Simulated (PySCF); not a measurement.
# C7H13OPSi: what the fields show

Input file:

```
{"job": {"kind": "nmr", "xc": "PBE0", "basis": "pcSseg-1"}, "charge": 0, "multiplicity": 1}
C      3.288037     0.813023     1.187198
C      2.871671    -0.261591     0.536060
O      1.566630    -0.451218     0.227557
C      1.190541    -1.605463    -0.373421
C     -0.086108    -1.890592    -0.640672
C     -1.230674    -1.054875    -0.340171
C     -2.453847    -1.509019    -0.631767
Si    -0.988322     0.685034     0.389743
C     -2.684209     1.483943     0.731391
P     -0.037604     2.009817    -1.176514
H      2.597736     1.574539     1.501979
H      4.326982     0.948099     1.416692
H      3.551888    -1.046066     0.215125
H      1.992144    -2.294092    -0.624878
H     -0.287037    -2.838473    -1.120987
H     -2.610549    -2.479076    -1.080285
H     -3.338161    -0.932358    -0.429568
H     -0.277439     0.621976     1.677148
H     -3.279217     0.887916     1.415347
H     -2.550594     2.463444     1.180264
H     -3.254431     1.623402    -0.182154
H      0.583403     0.985693    -1.868458
H      1.104409     2.292920    -0.453674
```

Run with:

```sh
OMP_NUM_THREADS=1 python probes_run.py task.json out
```

Geometry: GFN2-xTB.

Level of theory: PySCF 2.14.0, PBE0/pcSseg-1, SCF density, gas phase, non-relativistic.

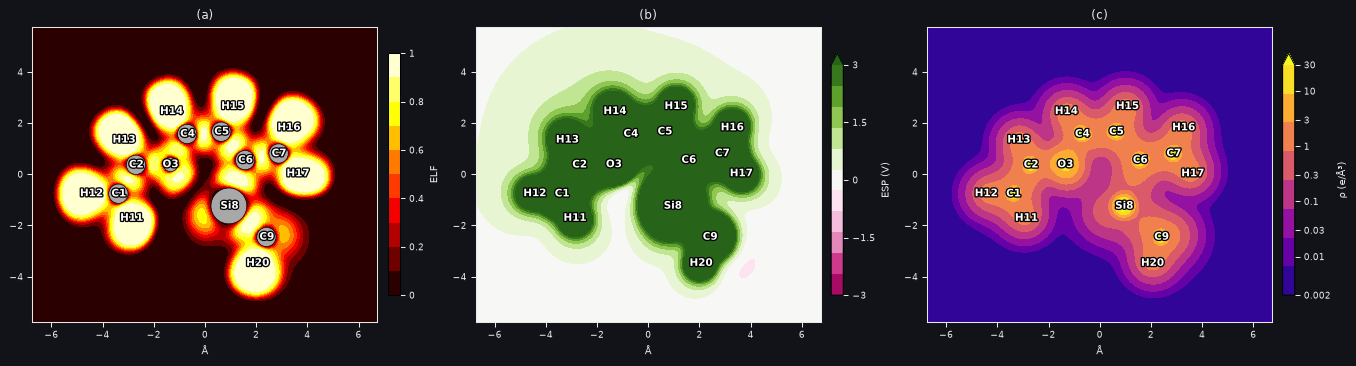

Figure 1. (a) electron localisation function; (b) electrostatic potential; (c) total electron density on the plane of atoms C4, C5 and C6. Grey discs cover the atomic cores in the ELF map.

Q: Read the bonding off the picture.

A:
- The section cuts through C, O, Si and H sites.
- C–C (1.32 Å): the density is about 2.3 e/Å³ at the midpoint; the ELF peaks at about 0.95 between the atoms; a short, multiple covalent bond.
- C–O (1.35 Å): ρ at the midpoint is about 2.3 e/Å³, with its minimum of 1.9 e/Å³ about 0.5 Å from C; the ELF peaks at about 0.90 between the atoms (a polar covalent bond).
- C–Si (1.90 Å): ρ is about 0.91 e/Å³ halfway; the ELF peaks at about 0.95 between the atoms; a covalent bond.
- C–H (1.07 Å): the density is about 2 e/Å³ at the midpoint; the ELF climbs to about 1 towards the hydrogen, as it does in any bond to H (a covalent bond by its length).
- C–C (1.45 Å): ρ at the midpoint is about 1.9 e/Å³; the ELF peaks at about 0.95 between the atoms (a covalent bond).
- In this plane, outside the dense part of the molecule, the potential is most negative (−0.3 V) near C9.

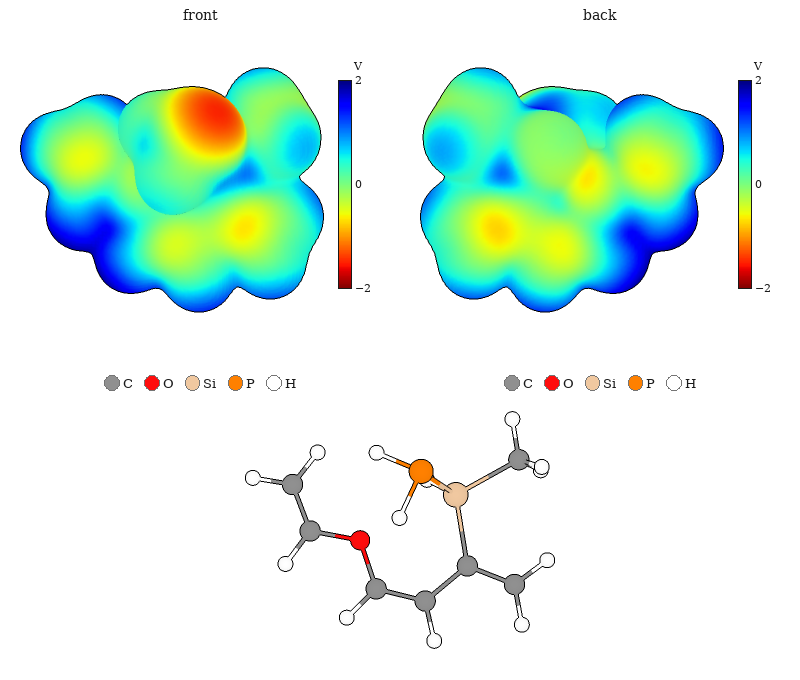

Figure 2. The electrostatic potential painted on the density surface at 0.004 e/bohr³, seen from the front and from behind; red is negative and blue positive. The bare structure is drawn below in the same view.

Q: Which sites attract a positive test charge, and which a negative one?

A: A positive charge is drawn to the negative regions and a negative charge to the positive ones. The most negative region (about −1.4 V) lies over P10, the most positive (about +1.8 V) over H13 and H14.

Q: What dipole moment does the calculation give?

A: Its dipole moment is 2.74 D.

Run time: the PBE0/pcSseg-1 NMR shielding run behind this (23 atoms in its input) took 2.4 min of wall time on one thread of Arm Neoverse N1, with a peak memory of 1.2 GiB. The host was shared with other jobs.
